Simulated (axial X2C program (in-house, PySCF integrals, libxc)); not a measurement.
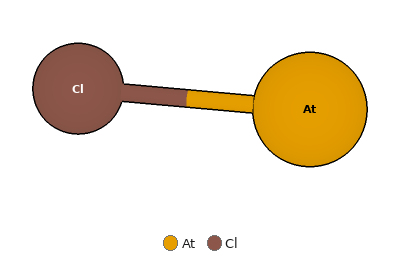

Figure 1. The molecule at the reference distance of 2.485 Å.

# Run report: AtCl, relativistic diatomic calculation

AtCl, single determinant with Ω = 0. The distance is the PBE0 minimum at charge 0. Computed at this level: expectation values, HF and Kohn-Sham, two-component X2C with atomic mean-field Coulomb and Gaunt terms, At dyall-cv3z, Cl dyall-av3z (cores contracted) (axial X2C program (in-house, PySCF integrals, libxc)).

**Input file**
```
{"zs": [85, 17], "q": 0, "bas": ["dyall-cv3z", "dyall-av3z"], "r0": 2.46, "levels": ["PBE0", "HF", "B3LYP", "r2SCAN", "LDA"], "nst": 3}
```

The line is the task of a batch: nuclear charges, charge, bases, the levels to run, a first guess of the distance and further settings. This report covers the levels named above. The log is that of the reference distance.

The run was one of a batch that the task file lists, launched with:
```bash
python <driver script> task.json out
```

**The program's output**
```
two-component X2C + atomic mean field  PBE0
basis functions 210  fitting functions 1127  grid points 5082
iter        total energy     max residual
   1     -23345.891567204     1.59e+01
   2     -23346.152213206     1.16e-01
   3     -23346.152305083     2.17e-02
   4     -23346.152587959     1.79e-02
   5     -23346.152597592     1.09e-02
   6     -23346.152599577     3.32e-03
   7     -23346.152599972     6.71e-04
   8     -23346.152600011     4.57e-04
   9     -23346.152600015     1.44e-05
  10     -23346.152600016     4.06e-05
  11     -23346.152600016     3.97e-06
converged
one-electron -32456.14043299  Coulomb 9274.70106555  exact exchange -110.61319734  xc functional -338.76446898  nuclear repulsion 307.71069206  atomic mean-field constant -23.04625832
```

**Expectation values by level of theory**

```
                                             quantity  PBE0    HF  B3LYP  r2SCAN   LDA
effective field for an electron dipole moment (GV/cm)     –     –      –       –     –
           field gradient at the first nucleus (a.u.)  32.6  37.6   32.0    33.0  30.4
          field gradient at the second nucleus (a.u.)  3.76  3.61   3.77    3.81  3.83
                           A∥/gI, first nucleus (MHz)     –     –      –       –     –
                          A∥/gI, second nucleus (MHz)     –     –      –       –     –
```

Each column comes from one determinant, in a basis with contracted cores. A dash marks a value that vanishes by symmetry, wasn't computed or didn't converge. The spread over the levels shows only part of the uncertainty.

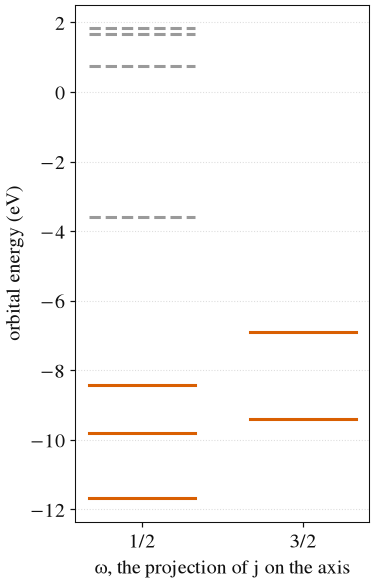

Figure 2. Orbital energies (PBE0) near the frontier at 2.48 Å, filled (solid) and empty (dashed); the Kramers partners at −ω are degenerate and not drawn. The highest filled spinor (3/2; 80 % At p, 15 % Cl p) lies at −6.90 eV, the lowest empty one (1/2; 56 % At p, 25 % Cl p) at −3.59 eV.

**Results in brief**

| quantity | value |
| --- | --- |
| outcome | converged |
| hardware | 1 thread of Arm Neoverse N1, 98 GiB of memory available, shared host |
| wall time | 6.9 s |
| peak memory | 0.41 GiB |
